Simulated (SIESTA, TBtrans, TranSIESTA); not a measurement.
# 3 layers of Nb in Li(110), on the host's in-plane sites (relaxed at zero bias, lead layers held): electron transport, part 2 of 4

A study of how the conductance of 3 layers of Nb in Li(110), on the host's in-plane sites (relaxed at zero bias, lead layers held) changes with the level of theory. The current runs along the third cell vector; the first and last atoms are layers of the leads.

SIESTA 5.4.2, TranSIESTA 5.4.2 and TBtrans 5.4.2; PBE, numerical atomic orbitals (DZP), PseudoDojo norm-conserving files converted to PSML; other levels are named step by step (the session's first sound run).

So far. Step 2 (Relaxation with the leads held): The path lists 5 of the run's 6 geometries; the energy of the last one is missing from the table. From the first geometry to the last the energy changes by -0.0315 eV. Step 3 (One principal layer of the lead): SIESTA lists orbital radii in bohr. The longest on the lead's atoms, 8.99 bohr, is 4.76 Å, so two such orbitals overlap up to 9.51 Å; the nearest atoms of layers two apart are 12.28 Å apart.

### 4. Self-consistent junction, 0 V, case PBE, DZP

This step: PBE, numerical atomic orbitals (DZP), PseudoDojo norm-conserving files converted to PSML; open system by non-equilibrium Green functions (TranSIESTA 5.4.2).

System of this step: 3 layers of Nb in Li(110), on the host's in-plane sites as built, then relaxed. The cell holds 16 atoms: 13 Li and 3 Nb. Its edges and angles: a = 3.440 Å, b = 2.979 Å, c = 38.182 Å, α = 90.0°, β = 90.0°, γ = 54.7°. Regions: left electrode layer, 4 atoms (4 Li); scattering region, 8 atoms (5 Li and 3 Nb); right electrode layer, 4 atoms (4 Li). The structure's axis is c.

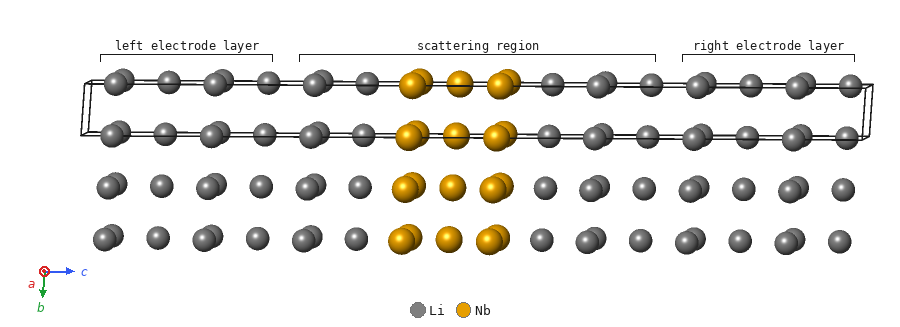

The cell of this step (lithium grey, niobium orange). 1×3×1 cells are drawn. Some periodic images of atoms are drawn too.

The scattering region is made self-consistent with the leads attached; the density comes from a contour in the complex plane, and the charge is free to flow in or out.

The input, DEV.fdf:

```
SystemLabel DEV
NumberOfAtoms 16
NumberOfSpecies 2
%block ChemicalSpeciesLabel
  1 3 Li
  2 41 Nb
%endblock ChemicalSpeciesLabel
LatticeConstant 1.0 Ang
%block LatticeVectors
  3.440000 0.000000 0.000000
  1.720000 2.432447 0.000000
  0.000000 0.000000 38.181812
%endblock LatticeVectors
AtomicCoordinatesFormat Ang
%block AtomicCoordinatesAndAtomicSpecies
  0.000000 0.000000 1.216224 1
  1.720000 0.000000 3.648671 1
  0.000000 0.000000 6.081118 1
  1.720000 0.000000 8.513566 1
  -0.000000 0.000000 10.939849 1
  1.720000 0.000000 13.342175 1
  0.000000 0.000000 15.728735 2
  1.720000 0.000000 17.874690 2
  0.000000 -0.000000 20.019447 2
  1.720000 0.000000 22.407079 1
  0.000000 0.000000 24.808584 1
  1.720000 0.000000 27.232592 1
  0.000000 0.000000 29.668246 1
  1.720000 0.000000 32.100694 1
  0.000000 0.000000 34.533141 1
  1.720000 0.000000 36.965588 1
%endblock AtomicCoordinatesAndAtomicSpecies
XC.Functional GGA
XC.Authors PBE
PAO.BasisSize DZP
PAO.EnergyShift 0.01 Ry
PAO.SplitNorm 0.15
Mesh.Cutoff 300 Ry
ElectronicTemperature 300 K
Spin non-polarized
MaxSCFIterations 200
SCF.MustConverge true
SCF.DM.Tolerance 0.002
SCF.H.Tolerance 0.03 eV
TS.SCF.DM.Tolerance 0.0001
TS.SCF.H.Tolerance 2.205e-04 Ry
SCF.Mixer.Method Pulay
SCF.Mixer.Weight 0.05
SCF.Mixer.History 10
WriteMullikenPop 1
PAO.Polarization.NonPerturbative true
%block kgrid.MonkhorstPack
  8 0 0 0.0
  0 10 0 0.0
  0 0 2 0.0
%endblock kgrid.MonkhorstPack
%block TS.Elecs
  Left
  Right
%endblock TS.Elecs
%block TS.Elec.Left
  HS ELEC.TSHS
  DM-init bulk
  chemical-potential Left
  semi-inf-direction -A3
  electrode-position 1
  bulk true
  Eta 0.0001 eV
  Out-of-core true
  tbt.Out-of-core false
%endblock TS.Elec.Left
%block TS.Elec.Right
  HS ELEC.TSHS
  DM-init bulk
  chemical-potential Right
  semi-inf-direction +A3
  electrode-position end -1
  bulk true
  Eta 0.0001 eV
  Out-of-core true
  tbt.Out-of-core false
%endblock TS.Elec.Right
%block TS.ChemPots
  Left
  Right
%endblock TS.ChemPots
%block TS.ChemPot.Left
  mu V/2
  contour.eq
    begin
      C-Left
      T-Left
    end
%endblock TS.ChemPot.Left
%block TS.Contour.C-Left
  part circle
  from -80.0 eV + V/2 to -10 kT + V/2
  points 40
  method g-legendre
%endblock TS.Contour.C-Left
%block TS.Contour.T-Left
  part tail
  from prev to inf
  points 10
  method g-fermi
%endblock TS.Contour.T-Left
%block TS.ChemPot.Right
  mu -V/2
  contour.eq
    begin
      C-Right
      T-Right
    end
%endblock TS.ChemPot.Right
%block TS.Contour.C-Right
  part circle
  from -80.0 eV - V/2 to -10 kT - V/2
  points 40
  method g-legendre
%endblock TS.Contour.C-Right
%block TS.Contour.T-Right
  part tail
  from prev to inf
  points 10
  method g-fermi
%endblock TS.Contour.T-Right
TS.Elecs.Neglect.Principal true
TS.Contours.Eq.Pole 2.5 eV
%block TS.Contours.nEq
  neq
%endblock TS.Contours.nEq
%block TS.Contour.nEq.neq
  part line
  from -|V|/2 - 5 kT to |V|/2 + 5 kT
  delta 0.02 eV
  method mid-rule
%endblock TS.Contour.nEq.neq
Diag.ParallelOverK true
SaveElectrostaticPotential true
DM.UseSaveDM true
SolutionMethod transiesta
TS.Voltage 0 eV
TS.SCF.dQ.Converge false
TS.Contours.nEq.Eta 0.005 eV
```

Started as:

```
> OMP_NUM_THREADS=1 mpirun -n 4 siesta DEV.fdf > dzp.scf0.out
```

What it wrote:

```text
[set-up: chosen lines alone; mixer, timer, moment and ruler lines and repeats of a warning are left out throughout]
                           *  WELCOME TO SIESTA  *
reinit: Reading from file DEV.fdf
reinit: System Label: DEV
Semicore shell(s) with  2 electrons included in the valence for Li
Semicore shell(s) with  8 electrons included in the valence for Nb
# WARNING: This information might be incomplete!
siesta: System type = bulk
initatomlists: Number of atoms, orbitals, and projectors:     16   135   158
redata: Spin configuration                          = none
redata: Mesh Cutoff                                 =   300.0000 Ry
redata: Max. number of SCF Iter                     =      200
Total number of electrons:    78.000000
siesta: k-grid: Number of k-points = 93
Electrode: Left has very few k-points in the semi-infinite direction, at least 20 is recommended.
ts: Voltage                                         =    0.0000 Volts
ts: Electronic temperature                          =  300.000000 K
ts: Solution method                                 =    BTD
ts:           >> Electrodes <<
ts: >> Left
ts:   Semi-infinite direction for electrode         = negative wrt. E3
ts:   Chemical shift                                =    0.000000 eV
ts:   Electronic temperature                        =  300.000000 K
ts:   Bulk H, S in electrode region                 =    T
ts: >> Right
ts:   Semi-infinite direction for electrode         = positive wrt. E3
ts:   Chemical shift                                =    0.000000 eV
ts:   Electronic temperature                        =  300.000000 K
ts:   Bulk H, S in electrode region                 =    T
ts:            >> Residual contour <<
ts:    Number of poles                              =   16
ts:          >> Equilibrium contour <<
 Left principal cell is perfect!
 Right principal cell is perfect!
Attempting to read DM, EDM from TSDE file... Failed...
Attempting to read DM from file... Failed...
transiesta: Initialization run using siesta
InitMesh: MESH = 30 x 30 x 400 = 360000
InitMesh: Mesh cutoff (required, used) =   300.000   303.326 Ry
[...]
iscf     Eharris(eV)        E_KS(eV)     FreeEng(eV)     dDmax    Ef(eV) dHmax(eV)
   scf:    1    -1411.735038    -5571.017470    -5571.042836  0.674599 -4.913637800.939327
   scf:    2    16470.271852    -1846.344847    -1846.349224  3.232903-36.523809**********
   scf:    3    -4948.960247    -3554.342187    -3554.355467  1.103652-13.880980**********
   scf:    4    -3502.314794    -3528.358639    -3528.372057  0.023273-13.983133**********
   scf:    5    -4093.769729    -3815.258045    -3815.266467  0.354404-13.355402**********
[... further lines left out ...]
   scf:  196     2066.346756    -1992.074054    -1992.079843  6.931710-30.883260**********
   scf:  197    -4030.722333    -3207.780906    -3207.795899  3.376723-27.059450**********
   scf:  198    -1177.709860    -2327.670704    -2327.678319  3.295588-44.441426**********
   scf:  199     -989.550781    -1773.412098    -1773.425007  0.942572-27.813974**********
   scf:  200    62137.616316     9776.726364     9776.718335 59.359916  2.214430**********
SCF_NOT_CONV: SCF did not converge in maximum number of steps (required).
[...]
Stopping Program from Node:    0
```

Elapsed: 3.5 min, on 4 MPI ranks of Arm Neoverse V2, shared host; peak memory 0.99 GiB.

The run stopped without converging, so none of its numbers is a property of the system.

The cycle did not settle within its cap; gentler mixing or a higher electronic temperature are the usual first tries.

### 5. The junction at zero bias

This step: PBE, numerical atomic orbitals (TZP), PseudoDojo norm-conserving files converted to PSML; open system by non-equilibrium Green functions (TranSIESTA 5.4.2).

Changed here: basis TZP. A smaller basis is cheaper as a rule and a larger one more complete; the conductance shows what that is worth. The electrode was run again at this level first.

DEV.fdf, as its differences from that of step 4:

```diff
@@ -34,3 +34,3 @@
 XC.Authors PBE
-PAO.BasisSize DZP
+PAO.BasisSize TZP
 PAO.EnergyShift 0.01 Ry
```

Started as:

```
> OMP_NUM_THREADS=1 mpirun -n 4 siesta DEV.fdf > tzp.scf0.out
```

What it wrote:

```text
[set-up: chosen lines alone; mixer, timer, moment and ruler lines and repeats of a warning are left out throughout]
                           *  WELCOME TO SIESTA  *
reinit: Reading from file DEV.fdf
reinit: System Label: DEV
Semicore shell(s) with  2 electrons included in the valence for Li
Semicore shell(s) with  8 electrons included in the valence for Nb
# WARNING: This information might be incomplete!
siesta: System type = bulk
initatomlists: Number of atoms, orbitals, and projectors:     16   166   158
redata: Spin configuration                          = none
redata: Mesh Cutoff                                 =   300.0000 Ry
redata: Max. number of SCF Iter                     =      200
Total number of electrons:    78.000000
siesta: k-grid: Number of k-points = 93
Electrode: Left has very few k-points in the semi-infinite direction, at least 20 is recommended.
ts: Voltage                                         =    0.0000 Volts
ts: Electronic temperature                          =  300.000000 K
ts: Solution method                                 =    BTD
ts:           >> Electrodes <<
ts: >> Left
ts:   Semi-infinite direction for electrode         = negative wrt. E3
ts:   Chemical shift                                =    0.000000 eV
ts:   Electronic temperature                        =  300.000000 K
ts:   Bulk H, S in electrode region                 =    T
ts: >> Right
ts:   Semi-infinite direction for electrode         = positive wrt. E3
ts:   Chemical shift                                =    0.000000 eV
ts:   Electronic temperature                        =  300.000000 K
ts:   Bulk H, S in electrode region                 =    T
ts:            >> Residual contour <<
ts:    Number of poles                              =   16
ts:          >> Equilibrium contour <<
 Left principal cell is perfect!
 Right principal cell is perfect!
Attempting to read DM, EDM from TSDE file... Failed...
Attempting to read DM from file... Failed...
transiesta: Initialization run using siesta
InitMesh: MESH = 30 x 30 x 400 = 360000
InitMesh: Mesh cutoff (required, used) =   300.000   303.326 Ry
[...]
iscf     Eharris(eV)        E_KS(eV)     FreeEng(eV)     dDmax    Ef(eV) dHmax(eV)
   scf:    1    -1422.871181    -5574.793990    -5574.819531  1.197670 -4.916890800.184151
   scf:    2    16524.184642    -1829.612794    -1829.617375  2.188242-36.535702**********
   scf:    3    -4948.743303    -3547.377458    -3547.390902  1.062344-13.874094**********
   scf:    4    -3521.095784    -3534.244327    -3534.257899  0.005332-13.925283**********
   scf:    5    -4202.363256    -3874.321574    -3874.330898  0.211603-13.190304**********
[... further lines left out ...]
   scf:  196   689340.081490   166573.063553   166573.061570**********135.304064**********
   scf:  197   155960.077329   161196.912604   161196.908459********** 66.020327**********
   scf:  198   290851.320417    39353.398077    39353.394869**********-82.501321**********
   scf:  199    57885.203859    47365.088741    47365.087795192.683297-96.253791**********
   scf:  200    32748.404992    39365.896102    39365.891688128.633635********************
SCF_NOT_CONV: SCF did not converge in maximum number of steps (required).
[...]
Stopping Program from Node:    0
```

Run time: 4.9 min. Hardware: 4 MPI ranks; peak memory 1.1 GiB.

No converged result was reached; the numbers in the log don't describe the system.

The cycle did not settle within its cap; gentler mixing or a higher electronic temperature are the usual first tries.

### 6. The junction at zero bias, case basis SZ

This step: PBE, numerical atomic orbitals (SZ), PseudoDojo norm-conserving files converted to PSML; open system by non-equilibrium Green functions (TranSIESTA 5.4.2).

Changed here: basis SZ. A smaller basis is cheaper as a rule and a larger one more complete; the conductance shows what that is worth. The electrode was run again at this level first.

DEV.fdf, as its differences from that of step 5:

```diff
@@ -34,3 +34,3 @@
 XC.Authors PBE
-PAO.BasisSize TZP
+PAO.BasisSize SZ
 PAO.EnergyShift 0.01 Ry
```

Started as:

```
> OMP_NUM_THREADS=1 mpirun -n 4 siesta DEV.fdf > sz.scf0.out
```

What it wrote:

```text
[...]
initatomlists: Number of atoms, orbitals, and projectors:     16    56   158
siesta: k-grid: Number of k-points = 93
ts: Voltage                                         =    0.0000 Volts
Attempting to read DM, EDM from TSDE file... Failed...
Attempting to read DM from file... Failed...
InitMesh: MESH = 30 x 30 x 400 = 360000
[...]
iscf     Eharris(eV)        E_KS(eV)     FreeEng(eV)     dDmax    Ef(eV) dHmax(eV)
[...]
ts-scf:   11    -7745.136617    -7745.193042    -7745.193042  0.001201 -5.161460  0.018647
[...]
ts-scf:   13    -7745.169948    -7745.189768    -7745.189768  0.000943 -5.161460  0.002305
ts-q:    54.378    12.289    -0.365    12.289    -0.312 -0.922E-02
ts-scf:   14    -7745.189454    -7745.189614    -7745.189614  0.000025 -5.161460  0.002131
[...]
SCF Convergence by DM+H criterion
max |DM_out - DM_in|         :     0.0000251457
max |H_out - H_in|      (eV) :     0.0021314332
     Q(TS) - Q(dev)          :    -0.0092204881
SCF cycle converged after 14 iterations
Total charge                  [Q]  :     77.99078
Excess charge                [dQ]  : -9.22049E-03
siesta:         Total =   -7618.284667
siesta:         Fermi =      -5.161460
Job completed
```

Elapsed: 10 s, on 4 MPI ranks; peak memory 0.79 GiB.

The open region is not held to a fixed charge; it ends 0.0092 electron under neutrality, which is small.

### 7. Transmission at zero bias, case basis SZ

This step: PBE, numerical atomic orbitals (SZ), PseudoDojo norm-conserving files converted to PSML; open system by non-equilibrium Green functions (TBtrans 5.4.2).

T(E) comes from the Green function of the saved Hamiltonian with both leads attached, energy by energy.

The input, TBT.fdf:

```
TS.Voltage 0 eV
%block TBT.k
  14 0 0 0.0
  0 18 0 0.0
  0 0 1 0.0
%endblock TBT.k
%block TBT.Contour.line
  from -1.02 eV to 1.02 eV
  delta 0.04 eV
  method mid-rule
%endblock TBT.Contour.line
TBT.T.Bulk true
TBT.DOS.Gf true
TBT.T.Eig 0
TBT.Elecs.Eta 0.0001 eV
%include DEV.fdf
```

Started as:

```
> OMP_NUM_THREADS=1 mpirun -n 4 tbtrans TBT.fdf > sz.tbt0.out
```

What it wrote:

```text
[set-up: chosen lines alone; mixer, timer, moment and ruler lines and repeats of a warning are left out throughout]
                           *  WELCOME TO TBtrans  *
reinit: Reading from file TBT.fdf
reinit: System Label: DEV
tbt: Number of transport k-points = 128
tbt: Electronic temperature (reference)             =  300.0000 K
tbt: No applied bias
tbt:           >> Electrodes <<
tbt: >> Left
tbt:   Chemical shift                               =    0.000000 eV
tbt:   Electronic temperature                       =  300.000000 K
tbt:   Electrode self-energy imaginary Eta          =  0.1000E-03 eV
tbt: >> Right
tbt:   Chemical shift                               =    0.000000 eV
tbt:   Electronic temperature                       =  300.000000 K
tbt:   Electrode self-energy imaginary Eta          =  0.1000E-03 eV
ts:              >> TBtrans contour <<
 Left principal cell is perfect!
 Right principal cell is perfect!
Region (8): [A]-device
  [ 5 -- 12 ]
  [ 1 -- 4 ]
  [ 5 -- 8 ]
  [ 13 -- 16 ]
  [ 9 -- 12 ]
Region (3): [TRI] device region
tbt: [memory] sum of electrode and sparse: 367.062 kB
tbt: Estimated file size of DEV.TBT.nc: 1.477 MB
[...]
Currents (ensure entire Fermi function window):
Left -> Right, V [V] / I [A]:  0.00000     V /  0.00000     A
Left -> Right, V [V] / P [W]:  0.00000     V /  0.00000     W
```

Run time: 1.9 s. Hardware: 4 MPI ranks; peak memory 0.2 GiB.

Numbers from this step:

* transmission at the Fermi level: 0.4259
* open channels of the lead: 0.8528
* conductance: 0.4359 G₀
* conductance per area: 4.04e14 S/m²

One spin. Table of transmission by energy, zero at the Fermi level:

```csv
energy (eV),transmission
-1.000,0.316
-0.880,0.317
-0.760,0.336
-0.640,0.361
-0.520,0.408
-0.400,0.429
-0.280,0.526
-0.240,0.527
-0.160,0.495
-0.040,0.447
0.000,0.426
0.040,0.433
0.160,0.403
0.280,0.377
0.400,0.421
0.520,0.449
0.640,0.495
0.760,0.544
0.880,0.556
1.000,0.556
```

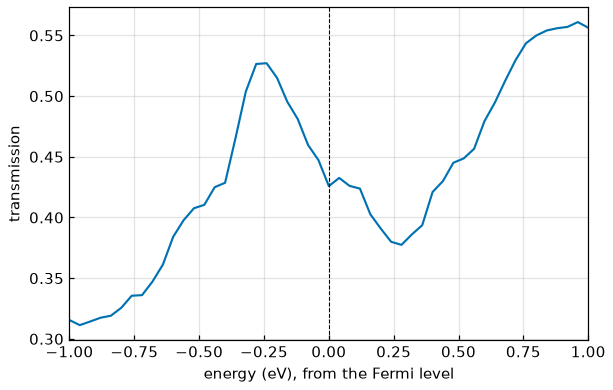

Transmission against energy.

At the mean Fermi level; k in fractions of b1, b2. Transmission by k, the first 40 of 128 rows:

```
      k1         k2    weight         t
 -0.4286  -2.50e-17  0.007937    0.0785
 -0.3571  -3.43e-17  0.007937    0.8913
 -0.2857  -2.34e-17  0.007937   0.09021
 -0.2143  -1.25e-17  0.007937    0.9407
 -0.1429  -1.17e-17  0.007937    0.7099
-0.07143  -5.85e-18  0.007937   0.05748
       0          0  0.003968   0.02569
     0.5   1.56e-17  0.003968     1.202
 -0.4286    0.05556  0.007937    0.9681
 -0.3571    0.05556  0.007937    0.9974
 -0.2857    0.05556  0.007937    0.7317
 -0.2143    0.05556  0.007937    0.2851
 -0.1429    0.05556  0.007937    0.7443
-0.07143    0.05556  0.007937    0.5734
       0    0.05556  0.007937  0.009854
 0.07143    0.05556  0.007937   0.03995
  0.1429    0.05556  0.007937    0.6863
  0.2143    0.05556  0.007937    0.8378
  0.2857    0.05556  0.007937    0.9826
  0.3571    0.05556  0.007937    0.2522
  0.4286    0.05556  0.007937    0.4398
     0.5    0.05556  0.007937    0.3755
 -0.4286     0.1111  0.007937     0.888
 -0.3571     0.1111  0.007937    0.9309
 -0.2857     0.1111  0.007937    0.7967
 -0.2143     0.1111  0.007937    0.9276
 -0.1429     0.1111  0.007937    0.3927
-0.07143     0.1111  0.007937    0.0747
       0     0.1111  0.007937   0.08503
 0.07143     0.1111  0.007937    0.2249
  0.1429     0.1111  0.007937    0.6853
  0.2143     0.1111  0.007937   0.04872
  0.2857     0.1111  0.007937    0.3027
  0.3571     0.1111  0.007937    0.0279
  0.4286     0.1111  0.007937   0.01174
     0.5     0.1111  0.007937    0.9274
 -0.4286     0.1667  0.007937    0.1616
 -0.3571     0.1667  0.007937    0.8552
 -0.2857     0.1667  0.007937    0.4059
 -0.2143     0.1667  0.007937    0.8191
```

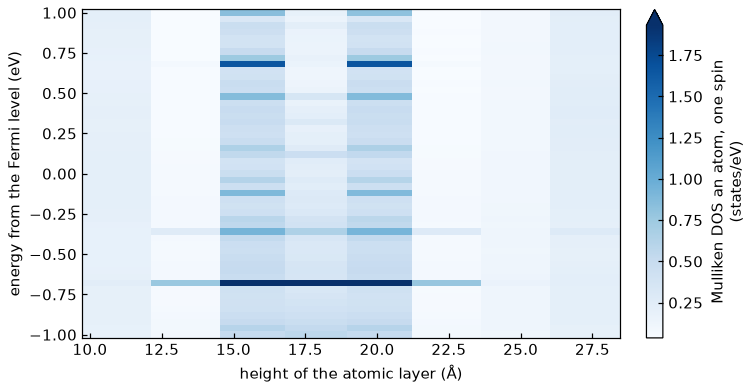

Mulliken DOS an atom, one spin over height of the atomic layer and energy from the Fermi level.

One spin. Open channels of the lead against energy, zero at the Fermi level:

```
energy (eV)  open channels of the lead
     -1.000                      0.694
     -0.800                      0.750
     -0.600                      0.789
     -0.400                      0.821
     -0.200                      0.845
      0.000                      0.853
      0.200                      0.877
      0.400                      0.908
      0.600                      0.932
      0.800                      0.964
      1.000                      0.988
```

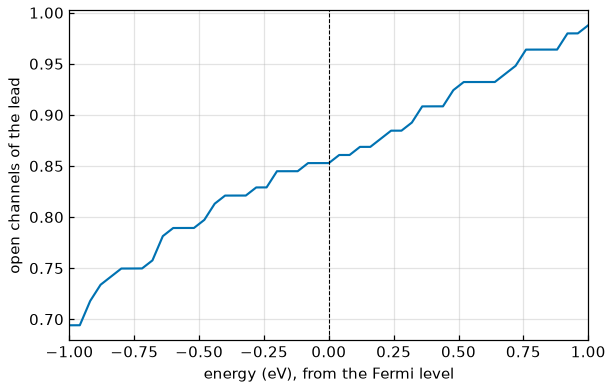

Open channels of the lead, plotted against energy.

The density of states, device has structure finer than the step of the table below, so its rows give means over 0.1 eV, whole bins alone (the curve runs from -1 to 1 eV). Peaks (eV: height): -0.68: 14.5, -0.36: 3.67, 0.68: 4.11.

One spin; device region. Table of density of states, device by energy, zero at the Fermi level; means over each step:

```
energy (eV)  density of states, device (states/eV)
       -0.9                                   2.13
       -0.8                                   1.89
       -0.7                                   6.32
       -0.6                                   2.68
       -0.5                                   1.92
       -0.4                                   2.42
       -0.3                                   2.37
       -0.2                                   1.91
       -0.1                                   2.22
        0.0                                   1.90
        0.1                                   1.97
        0.2                                   1.93
        0.3                                   1.81
        0.4                                   1.85
        0.5                                   2.07
        0.6                                   1.72
        0.7                                   2.72
        0.8                                   1.65
        0.9                                   1.66
```

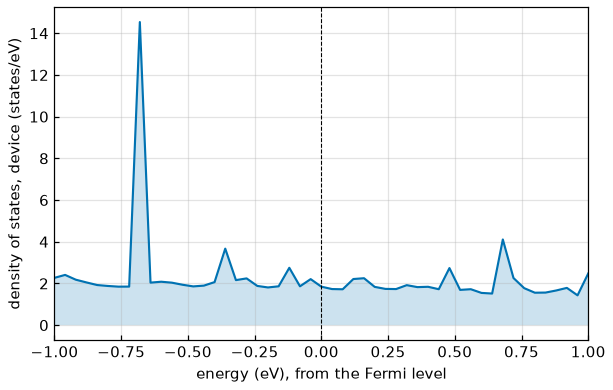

Density of states, device, plotted against energy.

The conductance is 0.436 G0. The layers next to the electrodes carry up to 2.6 times the density of states of their neighbours, as a mean over the energy window, which a clean join to the bulk electrodes would not give, so these densities of states aren't the junction's own. In two junctions of this kind that were run again with their own Hamiltonian in the electrode layers, the excess vanished and the conductance moved by 4 and 5 % (one of them with a smaller broadening too); single k-points can move more. By hand: With G0 = 2e²/h = 77.48 µS, G = 0.436 × 77.48 µS = 33.8 µS, a resistance of 29.6 kΩ a cell. Per area that is a resistance of 0.00248 Ω µm², or 1.21 fΩ m² once the contact resistance of the lead's 0.8554 channels (thermal mean) is taken off.

[end of part 2 of 4]

[Logs are printed without paths, hosts, clocks, repeated set-up lines and the standing remarks that a program may print on its own settings, such as how far it seeks lower states.]

[Hosts, paths, dates, database ids (printed as entryN), source tags and the programs' standing remarks are cut or masked in the printed files.]

[The hand estimate by Mott's formula is printed only where it lies within 25 % of the full integral.]
